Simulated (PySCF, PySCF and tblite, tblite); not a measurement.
# C4H5ClO2: telling isomers apart by computed NMR, part 2 of 3

PySCF and tblite. Atoms count from 0. Earlier steps stand in the parts before.

### Step 6. GFN2-xTB relaxation, isomer B, conformer 1

Job settings and geometry (Å):

```
{"job": {"xc": "GFN2-xTB", "basis": "xTB", "kind": "relax"}, "charge": 0, "multiplicity": 1}
O      2.098800    -0.192000     1.424000
C      1.717400    -0.724400     0.370800
C      0.396100    -0.498600    -0.364400
O     -0.771600    -1.116700     0.259200
C     -1.534200     0.096600     0.107700
C     -0.270800     0.890300    -0.230700
Cl    -0.277700     1.989500    -1.649700
H      2.400500    -1.444600    -0.111300
H      0.459500    -0.851000    -1.404700
H     -2.266500    -0.008700    -0.704700
H     -2.045700     0.391900     1.019700
H      0.095400     1.467100     0.629100
```

Standard output:

```text
step      E/eV     max force
  0    -645.68594    3.387
  1    -645.70483    4.366
  2    -645.79808    0.702
  3    -645.81001    0.491
  4    -645.83033    0.204
  5    -645.83396    0.180
  6    -645.84249    0.162
  7    -645.84505    0.155
  8    -645.84754    0.134
  9    -645.84928    0.117
 10    -645.85135    0.106
 11    -645.85283    0.121
 12    -645.85404    0.107
 13    -645.85533    0.104
 14    -645.85703    0.118
 15    -645.85878    0.126
 16    -645.86034    0.129
 17    -645.86195    0.123
 18    -645.86415    0.150
 19    -645.86762    0.197
 20    -645.87238    0.189
 21    -645.87700    0.220
 22    -645.88100    0.216
 23    -645.88486    0.199
 24    -645.88845    0.146
 25    -645.89130    0.198
 26    -645.89418    0.217
 27    -645.89726    0.176
 28    -645.90172    0.153
 29    -645.90478    0.152
 30    -645.90839    0.191
 31    -645.91165    0.207
 32    -645.91217    0.318
 33    -645.91732    0.176
 34    -645.91970    0.147
 35    -645.92376    0.153
 36    -645.92544    0.139
 37    -645.92692    0.131
 38    -645.92974    0.103
 39    -645.93053    0.092
 40    -645.93229    0.094
 41    -645.93340    0.100
 42    -645.93448    0.090
 43    -645.93527    0.068
 44    -645.93585    0.091
 45    -645.93630    0.094
 46    -645.93684    0.093
 47    -645.93749    0.095
 48    -645.93814    0.081
 49    -645.93864    0.061
 50    -645.93902    0.058
 51    -645.93948    0.110
 52    -645.94011    0.097
 53    -645.94153    0.099
 54    -645.94301    0.132
 55    -645.94519    0.181
 56    -645.94770    0.160
 57    -645.94902    0.445
 58    -645.95026    0.114
 59    -645.95149    0.095
 60    -645.95277    0.218
 61    -645.95430    0.250
 62    -645.95662    0.196
 63    -645.95881    0.145
 64    -645.95980    0.130
 65    -645.95761    0.579
 66    -645.96047    0.048
 67    -645.96059    0.107
 68    -645.96101    0.051
 69    -645.96131    0.081
 70    -645.96147    0.062
 71    -645.96163    0.035
 72    -645.96163    0.035
 73    -645.96166    0.038
 74    -645.96172    0.027
 75    -645.96177    0.016
 76    -645.96180    0.020
 77    -645.96184    0.019
 78    -645.96187    0.013
 79    -645.96189    0.011
 80    -645.96192    0.015
 81    -645.96194    0.019
 82    -645.96196    0.015
 83    -645.96199    0.015
 84    -645.96201    0.015
 85    -645.96204    0.015
 86    -645.96206    0.016
 87    -645.96209    0.018
 88    -645.96212    0.019
 89    -645.96216    0.018
 90    -645.96220    0.021
 91    -645.96224    0.019
 92    -645.96229    0.020
 93    -645.96234    0.026
 94    -645.96240    0.029
 95    -645.96246    0.028
 96    -645.96253    0.026
 97    -645.96259    0.021
 98    -645.96263    0.017
 99    -645.96265    0.014
100    -645.96267    0.012
101    -645.96268    0.012
102    -645.96270    0.016
103    -645.96272    0.015
104    -645.96273    0.010
105    -645.96274    0.008
106    -645.96275    0.007
107    -645.96275    0.006
108    -645.96276    0.004
109    -645.96276    0.004
```

Relaxing gained 0.277 eV and moved the atoms by 0.48 Å on average (rms).

### Step 7. Shieldings, isomer B, conformer 1: PBE0/pcSseg-1

Job settings and geometry (Å):

```
{"job": {"xc": "PBE0", "basis": "pcSseg-1", "kind": "nmr", "pop": false}, "charge": 0, "multiplicity": 1}
O      2.486884     0.080615     0.739409
C      1.648120    -0.711343     0.426795
C      0.460031    -0.405853    -0.455434
O     -0.699552    -1.172701    -0.127861
C     -1.488232    -0.000145     0.091213
C     -0.285447     0.907177    -0.180841
Cl    -0.446549     2.015547    -1.546261
H      1.657185    -1.763008     0.765657
H      0.760496    -0.548899    -1.502743
H     -2.297159     0.082352    -0.638109
H     -1.890086     0.040253     1.106161
H      0.095507     1.475320     0.667011
```

Standard output:

```text
coarse grid: 11240 points
cycle   1  E = -765.2579428617  dE =  1.199e+00  |g| = 9.035e-01  |ddm| = 3.164e+00
cycle   2  E = -764.7967257927  dE =  4.612e-01  |g| = 1.797e+00  |ddm| = 2.177e+00
cycle   3  E = -765.4104290303  dE = -6.137e-01  |g| = 1.626e-01  |ddm| = 1.613e+00
cycle   4  E = -765.4136680375  dE = -3.239e-03  |g| = 1.081e-01  |ddm| = 1.992e-01
cycle   5  E = -765.4156678299  dE = -2.000e-03  |g| = 1.522e-02  |ddm| = 7.989e-02
cycle   6  E = -765.4157139374  dE = -4.611e-05  |g| = 4.593e-03  |ddm| = 1.582e-02
cycle   7  E = -765.4157175988  dE = -3.661e-06  |g| = 1.250e-03  |ddm| = 4.230e-03
final grid: 105856 points
cycle   8  E = -765.4789511264  dE = -9.719e-06  |g| = 1.530e-02  |ddm| = 2.469e-02
cycle   9  E = -765.4788493879  dE =  1.017e-04  |g| = 2.807e-02  |ddm| = 2.732e-02
cycle  10  E = -765.4789922560  dE = -1.429e-04  |g| = 2.550e-03  |ddm| = 1.892e-02
cycle  11  E = -765.4789933765  dE = -1.120e-06  |g| = 5.837e-04  |ddm| = 1.938e-03
cycle  12  E = -765.4789934320  dE = -5.554e-08  |g| = 1.261e-04  |ddm| = 5.307e-04
cycle  13  E = -765.4789934352  dE = -3.159e-09  |g| = 2.984e-05  |ddm| = 1.253e-04
cycle  14  E = -765.4789934353  dE = -1.876e-10  |g| = 7.986e-06  |ddm| = 3.782e-05
converged SCF energy = -765.4789934353

GIAO shielding tensors (ppm)
atom      isotropic    diamagn.    paramagn.     s11        s22        s33       span
  0 O     -356.893     397.798    -754.691  -1020.566   -444.046    393.934   1414.500
  1 C      -21.829     247.233    -269.062   -107.687    -40.342     82.543    190.230
  2 C       91.168     251.190    -160.022     76.438     87.471    109.596     33.159
  3 O      311.927     396.598     -84.672    237.569    332.455    365.756    128.186
  4 C      105.080     245.984    -140.905     81.933     85.801    147.506     65.572
  5 C      128.505     246.449    -117.944    105.353    137.480    142.681     37.328
  6 Cl     771.500    1146.225    -374.725    611.906    664.915   1037.677    425.771
  7 H       21.463      27.105      -5.642     18.727     21.059     24.603      5.876
  8 H       26.893      29.632      -2.739     24.320     27.152     29.206      4.886
  9 H       26.847      28.967      -2.121     23.749     26.876     29.915      6.166
 10 H       26.690      29.055      -2.365     23.736     25.780     30.555      6.819
 11 H       27.132      29.703      -2.571     22.309     26.848     32.239      9.930
```

Run time: 22 s. Hardware: 1 thread of Arm Neoverse N1, shared host; peak memory 0.75 GiB.

This run: HOMO -7.60 eV, LUMO -1.33 eV; dipole 1.79 D.

### Step 8. Boltzmann average, isomer B: properties at PBE0/pcSseg-1

Job settings and geometry (Å):

```
{"job": {"study": "conf", "smiles": "O=C[C@H]1OC[C@@H]1Cl", "search": {"seed": 4159, "n_embed": 60, "ff_keep": 14, "window": 2.5, "nmax": 6, "temps": [250, 298.15, 350], "t_ref": 298.15, "order": 0.001}, "level": {"nmr": {"xc": "PBE0", "basis": "pcSseg-1"}}, "kind": "conf"}, "charge": 0, "multiplicity": 1}
O      2.486884     0.080615     0.739409
C      1.648120    -0.711343     0.426795
C      0.460031    -0.405853    -0.455434
O     -0.699552    -1.172701    -0.127861
C     -1.488232    -0.000145     0.091213
C     -0.285447     0.907177    -0.180841
Cl    -0.446549     2.015547    -1.546261
H      1.657185    -1.763008     0.765657
H      0.760496    -0.548899    -1.502743
H     -2.297159     0.082352    -0.638109
H     -1.890086     0.040253     1.106161
H      0.095507     1.475320     0.667011
```

Standard output:

```text
conformer  sym    E(xTB)   E(DFT)   G(298.15 K)  weight  dipole/D
    1     C1      0.000    0.000    0.000   1.0000    1.788

mean shielding (ppm) by class
class atoms           250 K   298.15 K      350 K
  0 O  0           -356.893   -356.893   -356.893
  1 C  1            -21.829    -21.829    -21.829
  2 C  2             91.168     91.168     91.168
  3 O  3            311.927    311.927    311.927
  4 C  4             105.08     105.08     105.08
  5 C  5            128.505    128.505    128.505
  6 Cl 6              771.5      771.5      771.5
  7 H  7             21.463     21.463     21.463
  8 H  8             26.893     26.893     26.893
  9 H  9             26.846     26.846     26.846
 10 H  10             26.69      26.69      26.69
 11 H  11            27.132     27.132     27.132
```

The search (ETKDG and KDG, MMFF94s, GFN2-xTB) embedded 60 structures, kept 2 distinct ones after the force field and 1 after xTB; 1 was carried on (window 2.5 kcal/mol at the search's own energies). Energies: PBE0/pcSseg-1 with D3(BJ).

The conformers at 298 K:

| no. | group | mirror pair | ΔE xTB | ΔE DFT | ΔG | weight (%) | μ (D) | O0–C1–C2–O3 (°) | A, B, C (GHz) |
| --- | --- | --- | --- | --- | --- | --- | --- | --- | --- |
| 1 | C1 | no | 0.00 | 0.00 | 0.00 | 100.0 | 1.79 | -148 | 3.22, 1.67, 1.21 |

Energies in kcal/mol. ΔG holds xTB vibrations and rotation, symmetry numbers and mirror pairs.

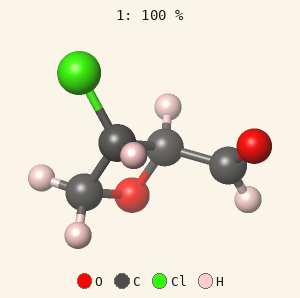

The one conformer.

Shifts against references run at the same level (¹³C TMS 186.9, ¹H TMS 31.72, ³⁵Cl HCl 950, ¹⁷O H2O 336.1 ppm of shielding), by class of atoms, at 298 K:

| atoms | environment | average |
| --- | --- | --- |
| C1 | aldehyde carbonyl carbon | 208.8 |
| C2 | sp3 CH bonded to O, α to a carbonyl | 95.8 |
| C4 | sp3 CH2 bonded to O | 81.8 |
| C5 | sp3 CH bonded to Cl | 58.4 |
| H7 | hydrogen on an aldehyde carbonyl carbon | 10.25 |
| H10 | hydrogen on an sp3 CH2 bonded to O | 5.03 |
| H9 | hydrogen on an sp3 CH2 bonded to O | 4.87 |
| H8 | hydrogen on an sp3 CH bonded to O, α to a carbonyl | 4.82 |
| H11 | hydrogen on an sp3 CH bonded to Cl | 4.58 |
| O0 | aldehyde oxygen | 693.0 |
| O3 | ether oxygen | 24.2 |
| Cl6 | chlorine bonded to C | 178 |

Effective distances for nuclear Overhauser effects, ⟨r⁻⁶⟩^(−1/6) over all pairs of two classes (Å): H9···H10 1.79; H10···H11 2.49; H7···H8 2.72; H8···H11 3.04; H9···H11 3.06; H8···H9 3.24; H7···H11 3.60; H8···H10 3.77.

### Step 9. Shieldings, isomer A, conformer 1: OPBE/pcSseg-1 in methanol

Job settings and geometry (Å):

```
{"job": {"xc": "OPBE", "basis": "pcSseg-1", "solvent": "methanol", "kind": "nmr", "pop": false}, "charge": 0, "multiplicity": 1}
O      2.622118     0.164420     0.651729
C      1.674338     0.666653     0.122753
C      0.573599    -0.143492    -0.531786
O     -0.426081     0.685810    -1.125019
C     -1.457069     0.194310    -0.261426
C     -0.479373    -0.782566     0.403781
Cl    -0.251491    -0.578716     2.139896
H      1.518712     1.761878     0.055905
H      1.015859    -0.842409    -1.255575
H     -1.843818     0.979065     0.397609
H     -2.275844    -0.268267    -0.824106
H     -0.669752    -1.837372     0.200212
```

Standard output:

```text
coarse grid: 11240 points
cycle   1  E = -765.6141477029  dE =  9.800e-01  |g| = 8.873e-01  |ddm| = 3.238e+00
cycle   2  E = -764.8717120703  dE =  7.424e-01  |g| = 2.081e+00  |ddm| = 2.549e+00
cycle   3  E = -765.7477942342  dE = -8.761e-01  |g| = 2.508e-01  |ddm| = 2.031e+00
cycle   4  E = -765.7589285896  dE = -1.113e-02  |g| = 1.306e-01  |ddm| = 2.869e-01
cycle   5  E = -765.7617179578  dE = -2.789e-03  |g| = 4.089e-02  |ddm| = 1.155e-01
cycle   6  E = -765.7620385915  dE = -3.206e-04  |g| = 8.765e-03  |ddm| = 3.942e-02
cycle   7  E = -765.7620533894  dE = -1.480e-05  |g| = 2.569e-03  |ddm| = 8.571e-03
cycle   8  E = -765.7620548154  dE = -1.426e-06  |g| = 6.770e-04  |ddm| = 2.935e-03
final grid: 105856 points
cycle   9  E = -765.8206178056  dE = -1.935e-05  |g| = 3.938e-02  |ddm| = 6.841e-02
cycle  10  E = -765.8193988668  dE =  1.219e-03  |g| = 8.914e-02  |ddm| = 8.520e-02
cycle  11  E = -765.8208598345  dE = -1.461e-03  |g| = 1.160e-02  |ddm| = 6.211e-02
cycle  12  E = -765.8208830921  dE = -2.326e-05  |g| = 3.634e-03  |ddm| = 1.027e-02
cycle  13  E = -765.8208854111  dE = -2.319e-06  |g| = 5.129e-04  |ddm| = 2.967e-03
cycle  14  E = -765.8208854768  dE = -6.573e-08  |g| = 9.765e-05  |ddm| = 6.994e-04
cycle  15  E = -765.8208854787  dE = -1.942e-09  |g| = 4.063e-05  |ddm| = 1.254e-04
cycle  16  E = -765.8208854791  dE = -3.715e-10  |g| = 1.192e-05  |ddm| = 4.251e-05
converged SCF energy = -765.8208854791

GIAO shielding tensors (ppm)
atom      isotropic    diamagn.    paramagn.     s11        s22        s33       span
  0 O     -316.845     396.829    -713.674   -951.055   -369.806    370.326   1321.381
  1 C      -22.265     248.332    -270.597    -89.809    -52.867     75.882    165.691
  2 C       99.017     250.335    -151.318     83.364     91.465    122.223     38.859
  3 O      296.658     395.889     -99.230    242.532    300.830    346.613    104.081
  4 C      104.795     246.484    -141.689     79.980     86.660    147.745     67.764
  5 C      127.428     248.175    -120.747    101.270    137.514    143.502     42.232
  6 Cl     799.162    1147.363    -348.201    652.305    754.636    990.544    338.238
  7 H       20.909      27.159      -6.250     17.702     20.778     24.246      6.544
  8 H       26.306      29.654      -3.348     23.099     26.071     29.749      6.650
  9 H       26.528      28.592      -2.063     23.307     26.580     29.698      6.391
 10 H       25.993      28.255      -2.263     23.551     25.101     29.326      5.775
 11 H       26.239      29.406      -3.167     20.967     25.858     31.892     10.925
```

Run time: 19 s. Hardware: 1 thread of Arm Neoverse N1, shared host; peak memory 0.61 GiB.

In short: HOMO -5.80 eV, LUMO -2.25 eV; dipole 3.62 D.

### Step 10. Single-point energy, isomer A, conformer 1: r2SCAN/6-311G** in methanol

Changed since step 9:

```diff
@@ -1,2 +1,2 @@
-{"job": {"xc": "OPBE", "basis": "pcSseg-1", "solvent": "methanol", "kind": "nmr", "pop": false}, "charge": 0, "multiplicity": 1}
+{"job": {"xc": "r2SCAN", "basis": "6-311G**", "solvent": "methanol", "kind": "sp"}, "charge": 0, "multiplicity": 1}
 O      2.622118     0.164420     0.651729
```

Standard output:

```text
coarse grid: 49760 points
cycle   1  E = -765.7678846260  dE =  9.887e-01  |g| = 9.343e-01  |ddm| = 2.979e+00
cycle   2  E = -765.0841974406  dE =  6.837e-01  |g| = 2.049e+00  |ddm| = 2.301e+00
cycle   3  E = -765.9112096912  dE = -8.270e-01  |g| = 2.265e-01  |ddm| = 1.787e+00
cycle   4  E = -765.9191666223  dE = -7.957e-03  |g| = 1.375e-01  |ddm| = 2.507e-01
cycle   5  E = -765.9223390617  dE = -3.172e-03  |g| = 3.396e-02  |ddm| = 1.099e-01
cycle   6  E = -765.9225645136  dE = -2.255e-04  |g| = 7.015e-03  |ddm| = 3.062e-02
cycle   7  E = -765.9225739081  dE = -9.395e-06  |g| = 1.931e-03  |ddm| = 7.178e-03
final grid: 105856 points
cycle   8  E = -765.9252896166  dE = -5.107e-07  |g| = 5.186e-03  |ddm| = 9.101e-03
cycle   9  E = -765.9252734640  dE =  1.615e-05  |g| = 1.039e-02  |ddm| = 1.102e-02
cycle  10  E = -765.9252940984  dE = -2.063e-05  |g| = 1.714e-03  |ddm| = 7.583e-03
cycle  11  E = -765.9252946618  dE = -5.633e-07  |g| = 2.816e-04  |ddm| = 1.284e-03
cycle  12  E = -765.9252946772  dE = -1.547e-08  |g| = 9.307e-05  |ddm| = 2.514e-04
cycle  13  E = -765.9252946789  dE = -1.675e-09  |g| = 2.408e-05  |ddm| = 8.922e-05
cycle  14  E = -765.9252946790  dE = -1.091e-10  |g| = 4.730e-06  |ddm| = 2.305e-05
converged SCF energy = -765.9252946790
```

Wall time 22 s (1 thread of Arm Neoverse N1, shared host); peak memory 0.73 GiB.

Key values: HOMO -6.10 eV, LUMO -2.11 eV; dipole 3.79 D.

### Step 11. Shieldings, isomer A, conformer 2: OPBE/pcSseg-1 in methanol

Job settings and geometry (Å):

```
{"job": {"xc": "OPBE", "basis": "pcSseg-1", "solvent": "methanol", "kind": "nmr", "pop": false}, "charge": 0, "multiplicity": 1}
O     -1.490120     1.909259     0.772913
C     -1.500064     0.950771     0.063973
C     -0.699451    -0.322366     0.296859
O      0.170868    -0.269717     1.422975
C      1.346605    -0.265656     0.610030
C      0.505431    -0.505246    -0.650760
Cl     0.682885     0.664460    -1.961797
H     -2.109257     0.890420    -0.863978
H     -1.390723    -1.176514     0.344386
H      1.856162     0.703790     0.638316
H      2.038517    -1.070601     0.881076
H      0.590345    -1.509286    -1.069956
```

Standard output:

```text
coarse grid: 11240 points
cycle   1  E = -765.6135474787  dE =  9.863e-01  |g| = 8.907e-01  |ddm| = 3.242e+00
cycle   2  E = -764.8289098669  dE =  7.846e-01  |g| = 2.136e+00  |ddm| = 2.733e+00
cycle   3  E = -765.7507517562  dE = -9.218e-01  |g| = 2.280e-01  |ddm| = 2.197e+00
cycle   4  E = -765.7598934800  dE = -9.142e-03  |g| = 1.249e-01  |ddm| = 2.679e-01
cycle   5  E = -765.7624823166  dE = -2.589e-03  |g| = 4.139e-02  |ddm| = 1.130e-01
cycle   6  E = -765.7628000060  dE = -3.177e-04  |g| = 8.753e-03  |ddm| = 3.878e-02
cycle   7  E = -765.7628149111  dE = -1.491e-05  |g| = 2.345e-03  |ddm| = 8.586e-03
cycle   8  E = -765.7628160574  dE = -1.146e-06  |g| = 7.082e-04  |ddm| = 2.737e-03
final grid: 105856 points
cycle   9  E = -765.8210447384  dE = -1.900e-05  |g| = 3.972e-02  |ddm| = 6.754e-02
cycle  10  E = -765.8198012388  dE =  1.243e-03  |g| = 9.006e-02  |ddm| = 8.862e-02
cycle  11  E = -765.8212927645  dE = -1.492e-03  |g| = 1.119e-02  |ddm| = 6.455e-02
cycle  12  E = -765.8213142694  dE = -2.150e-05  |g| = 3.535e-03  |ddm| = 9.775e-03
cycle  13  E = -765.8213164801  dE = -2.211e-06  |g| = 5.013e-04  |ddm| = 2.859e-03
cycle  14  E = -765.8213165423  dE = -6.223e-08  |g| = 9.241e-05  |ddm| = 6.779e-04
cycle  15  E = -765.8213165439  dE = -1.633e-09  |g| = 4.180e-05  |ddm| = 1.193e-04
cycle  16  E = -765.8213165443  dE = -3.938e-10  |g| = 1.180e-05  |ddm| = 4.327e-05
converged SCF energy = -765.8213165443

GIAO shielding tensors (ppm)
atom      isotropic    diamagn.    paramagn.     s11        s22        s33       span
  0 O     -281.469     397.352    -678.821   -868.691   -376.146    400.430   1269.122
  1 C      -14.108     247.740    -261.848   -101.219    -32.423     91.317    192.535
  2 C       97.655     251.013    -153.357     75.544     86.661    130.761     55.217
  3 O      297.997     396.056     -98.059    241.687    312.844    339.459     97.772
  4 C      105.912     246.989    -141.078     81.776     85.992    149.967     68.191
  5 C      129.820     248.343    -118.523    106.083    135.639    147.739     41.657
  6 Cl     819.303    1147.214    -327.910    665.866    766.286   1025.757    359.890
  7 H       21.363      27.013      -5.649     18.383     20.750     24.956      6.573
  8 H       25.932      29.553      -3.620     22.465     25.777     29.554      7.089
  9 H       26.688      28.933      -2.244     23.584     26.422     30.059      6.475
 10 H       26.240      28.396      -2.157     23.751     24.916     30.051      6.300
 11 H       26.063      29.387      -3.324     20.966     25.734     31.489     10.523
```

Run time: 20 s. Hardware: 1 thread of Arm Neoverse N1, shared host; peak memory 0.7 GiB.

This run: HOMO -5.76 eV, LUMO -2.03 eV; dipole 4.49 D.

(Part 2 of 3 ends here.)
